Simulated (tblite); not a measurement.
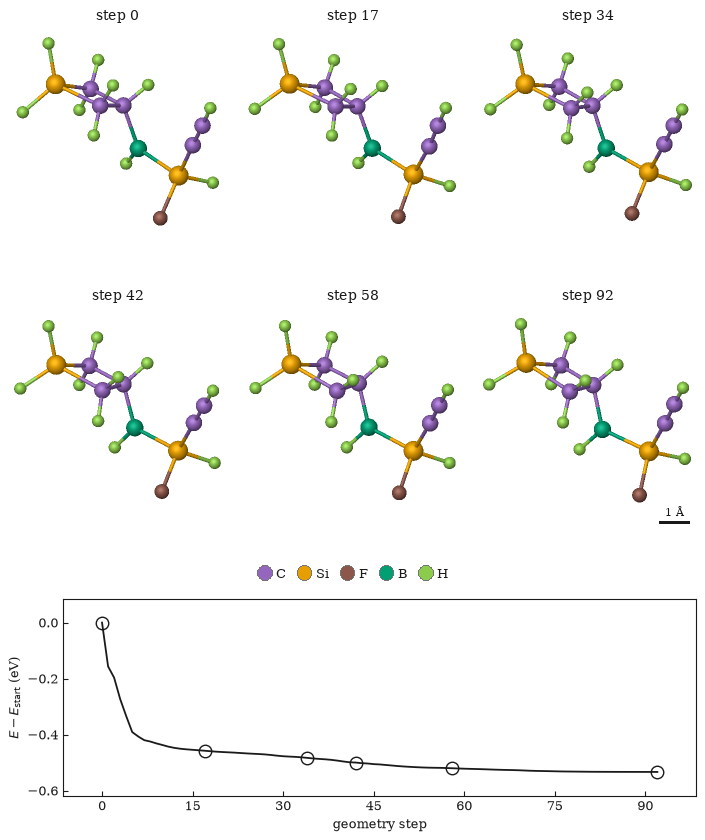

Frames of a relaxation of C₅H₁₀BFSi₂, marked on the history of the run. A ball-and-stick model, seen from a free direction.

Computed with GFN2-xTB geometry optimisation, gas phase (tblite). 

> What happens along the run?

The largest move after the best rigid fit is that of an H atom, 0.82 Å. Largest moves by element: H 0.82 Å, F 0.33 Å, B 0.26 Å, C 0.24 Å, Si 0.14 Å. Among the contacts that change: B–C 1.612 → 1.548 Å, C–Si 1.857 → 1.915 Å, C–Si 1.822 → 1.861 Å, C–C 1.536 → 1.575 Å. Bond angles that change, for instance: B–C–C 112.9° → 92.0°, B–Si–H 109.0° → 120.4°, Si–C–H 111.3° → 120.3°. Among other motions, torsion angles change about B–Si by about 25°, B–C by about 25°. The energy falls by 0.533 eV in 92 geometry steps. From step 0 to 17: an H atom moves most (0.18 Å), energy −0.457 eV. From step 17 to 34: an H atom moves most (0.23 Å), energy −0.025 eV. From step 34 to 42: an H atom moves most (0.24 Å), energy −0.017 eV. From step 42 to 58: an H atom moves most (0.19 Å), energy −0.020 eV. From step 58 to 92: the F atom moves most (0.21 Å), energy −0.013 eV.

```
step  E − E(0), eV
   0        0.0000
   1       -0.1563
   2       -0.1965
   3       -0.2726
   4       -0.3334
   5       -0.3908
   6       -0.4066
   7       -0.4197
   8       -0.4246
   9       -0.4312
  10       -0.4369
  14       -0.4524
  19       -0.4609
  23       -0.4656
  27       -0.4706
  32       -0.4793
  36       -0.4867
  40       -0.4959
  45       -0.5052
  49       -0.5121
  53       -0.5171
  57       -0.5191
  62       -0.5227
  66       -0.5255
  70       -0.5280
  75       -0.5308
  79       -0.5320
  83       -0.5327
  88       -0.5330
  92       -0.5331
```

Run time: the GFN2-xTB geometry optimisation behind this (19 atoms in its input) took 1.4 s of wall time on one thread of Arm Neoverse N1, with a peak memory of 0.18 GiB. The host was shared with other jobs, which can slow a run.
